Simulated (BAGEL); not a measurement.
# SiNH4 (SMILES N[SiH2]): UHF/3-21G (density fitting with qzvpp-jkfit)

Aim: the vertical electron affinity of SiNH4 at UHF/3-21G (density fitting with qzvpp-jkfit), from 2 runs. 

Program for the calculation: BAGEL 1.2.2.

### Step 1. The structure to begin with

The species is SiNH4 (6 atoms), meant as a doublet with charge 0. As SMILES, `N[SiH2]`. The coordinates come from a PBE0-D4/def2-TZVP relaxation. This is one conformer, not always the lowest.

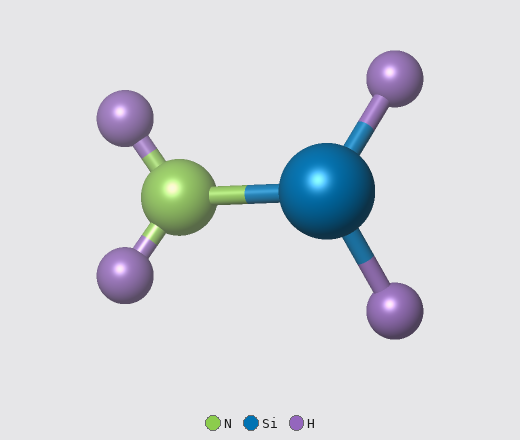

The structure, seen from a chosen angle (nitrogen green, silicon blue, hydrogen purple).

### Step 2. A single-point energy at UHF/3-21G (density fitting with qzvpp-jkfit)

Contents of input.json:

```json
{ "bagel" : [

{
  "title" : "molecule",
  "basis" : "3-21g",
  "df_basis" : "qzvpp-jkfit",
  "angstrom" : "true",
  "geometry" : [
    { "atom" : "N", "xyz" : [      -0.062300,      -0.863500,       0.020900 ] },
    { "atom" : "Si", "xyz" : [       0.307400,       0.815300,       0.161600 ] },
    { "atom" : "H", "xyz" : [       0.565000,      -1.475900,      -0.476400 ] },
    { "atom" : "H", "xyz" : [      -0.503600,      -1.346500,       0.787600 ] },
    { "atom" : "H", "xyz" : [       0.657400,       1.307800,      -1.204100 ] },
    { "atom" : "H", "xyz" : [      -0.921600,       1.498900,       0.664300 ] }
  ]
},

{ "title" : "uhf", "nopen" : 1 },

{ "title" : "print", "file" : "orbitals.molden", "orbitals" : "true" }

]}
```

The run is started by

```bash
$ BAGEL_NUM_THREADS=1 BAGEL input.json > input.out
```

What it wrote:

```text
* using 1 threads per process

  ===============================================================
  ===============================================================

  *** Geometry ***

  { "atom" : "N", "xyz" : [     -0.117730,     -1.631779,      0.039495 ] },
  { "atom" : "Si", "xyz" : [      0.580902,      1.540694,      0.305380 ] },
  { "atom" : "H", "xyz" : [      1.067695,     -2.789047,     -0.900266 ] },
  { "atom" : "H", "xyz" : [     -0.951666,     -2.544516,      1.488348 ] },
  { "atom" : "H", "xyz" : [      1.242306,      2.471384,     -2.275419 ] },
  { "atom" : "H", "xyz" : [     -1.741572,      2.832510,      1.255345 ] },

  Number of auxiliary basis functions:      277

  Since a DF basis is specified, we compute 2- and 3-index integrals:
    o Being stored without compression. Storage requirement is 0.002 GB

  Number of basis functions:       30
  Number of electrons      :       25

    * METHOD: MOLECULE                             0.07

  *** Open-shell HF ***

  === Nuclear Repulsion ===
    57.5910712154

      * DIIS with orbital gradients will be used.

  === UHF iteration (3-21g) ===
      0       -343.75557317          0.06888181           0.01
      1       -343.81498048          0.03658751           0.01
      2       -343.83019956          0.02220241           0.01
      3       -343.83735663          0.00110995           0.02
      4       -343.83749940          0.00029175           0.01
      5       -343.83752278          0.00008286           0.01
      6       -343.83752702          0.00002088           0.01
      7       -343.83752787          0.00000800           0.01
      8       -343.83752805          0.00000431           0.01
      9       -343.83752810          0.00000157           0.01
     10       -343.83752811          0.00000047           0.01
     11       -343.83752811          0.00000016           0.01
     12       -343.83752811          0.00000006           0.01
     13       -343.83752811          0.00000003           0.01
     14       -343.83752811          0.00000002           0.01
     15       -343.83752811          0.00000001           0.01
    * SCF iteration converged.

    * S^2 (UHF) is 0.7539

    * Permanent dipole moment:
           (   -0.331156,     0.491410,    -0.330159) a.u.

    * METHOD: UHF                                  0.26

    * METHOD: PRINT                                0.00

  ===============================================================
```

Wall time 0.52 s (1 thread of Intel Xeon Platinum 8375C at 2.90GHz (Ice Lake), shared host); peak memory 0.079 GiB.

### Step 3. The singlet anion, same level

Contents of input.json:

```json
{ "bagel": [

{
  "title": "molecule",
  "basis": "3-21g",
  "df_basis": "qzvpp-jkfit",
  "angstrom": true,
  "geometry": [
    { "atom": "N", "xyz": [      -0.062300,      -0.863500,       0.020900 ] },
    { "atom": "Si", "xyz": [       0.307400,       0.815300,       0.161600 ] },
    { "atom": "H", "xyz": [       0.565000,      -1.475900,      -0.476400 ] },
    { "atom": "H", "xyz": [      -0.503600,      -1.346500,       0.787600 ] },
    { "atom": "H", "xyz": [       0.657400,       1.307800,      -1.204100 ] },
    { "atom": "H", "xyz": [      -0.921600,       1.498900,       0.664300 ] }
  ]
},

{
  "title": "hf",
  "charge": -1
},

{
  "title": "print",
  "file": "orbitals.molden",
  "orbitals": true
}

]}
```

The run is started by

```bash
$ BAGEL_NUM_THREADS=1 BAGEL input.json > input.out
```

What it wrote:

```text
* using 1 threads per process

  ===============================================================
  ===============================================================

  *** Geometry ***

  { "atom" : "N", "xyz" : [     -0.117730,     -1.631779,      0.039495 ] },
  { "atom" : "Si", "xyz" : [      0.580902,      1.540694,      0.305380 ] },
  { "atom" : "H", "xyz" : [      1.067695,     -2.789047,     -0.900266 ] },
  { "atom" : "H", "xyz" : [     -0.951666,     -2.544516,      1.488348 ] },
  { "atom" : "H", "xyz" : [      1.242306,      2.471384,     -2.275419 ] },
  { "atom" : "H", "xyz" : [     -1.741572,      2.832510,      1.255345 ] },

  Number of auxiliary basis functions:      277

  Since a DF basis is specified, we compute 2- and 3-index integrals:
    o Being stored without compression. Storage requirement is 0.002 GB

  Number of basis functions:       30
  Number of electrons      :       25

    * METHOD: MOLECULE                             0.07

  *** RHF ***

  === Nuclear Repulsion ===
    57.5910712154

      * DIIS with orbital gradients will be used.

  === RHF iteration (3-21g) ===
      0       -343.68389454          0.03946868           0.01
      1       -343.76502204          0.01901390           0.01
      2       -343.78917576          0.00181316           0.01
      3       -343.78976467          0.00031107           0.01
      4       -343.78980671          0.00008246           0.01
      5       -343.78981091          0.00001593           0.01
      6       -343.78981107          0.00000607           0.01
      7       -343.78981109          0.00000105           0.01
      8       -343.78981109          0.00000034           0.01
      9       -343.78981109          0.00000012           0.01
     10       -343.78981109          0.00000004           0.01
     11       -343.78981109          0.00000001           0.00
     12       -343.78981109          0.00000000           0.00
    * SCF iteration converged.

    * Permanent dipole moment:
           (    0.508646,     1.539239,     0.272356) a.u.

    * METHOD: HF                                   0.13

    * METHOD: PRINT                                0.00

  ===============================================================
```

Wall time 0.44 s (1 thread of Intel Xeon Platinum 8375C at 2.90GHz (Ice Lake), shared host); peak memory 0.079 GiB.

### Step 4. What came out

Level: UHF/3-21G (density fitting with qzvpp-jkfit).

```
                                                            quantity          value
                                         doublet SiNH4: total energy  -343.83753 Eh
                                        doublet SiNH4: dipole moment         1.72 D
                                                 doublet SiNH4: ⟨S²⟩          0.754
                                         singlet anion: total energy  -343.78981 Eh
                                          singlet anion: HOMO energy        0.68 eV
                                          singlet anion: LUMO energy       10.98 eV
singlet anion: HOMO–LUMO gap (to an unbound level, set by the basis)       10.30 eV
                   vertical electron affinity (to the singlet anion)      -1.298 eV
```

In words: The anion lies 1.30 eV (125 kJ/mol) above the neutral: the electron isn't bound at this level, and such a value depends on the basis. Without diffuse functions anions come out too high. Hartree–Fock misses the correlation that binds many anions. The HOMO (singlet anion) lies at positive energy, 0.68 eV: the electron is unbound at this level or held by a compact basis; values depend on the basis.
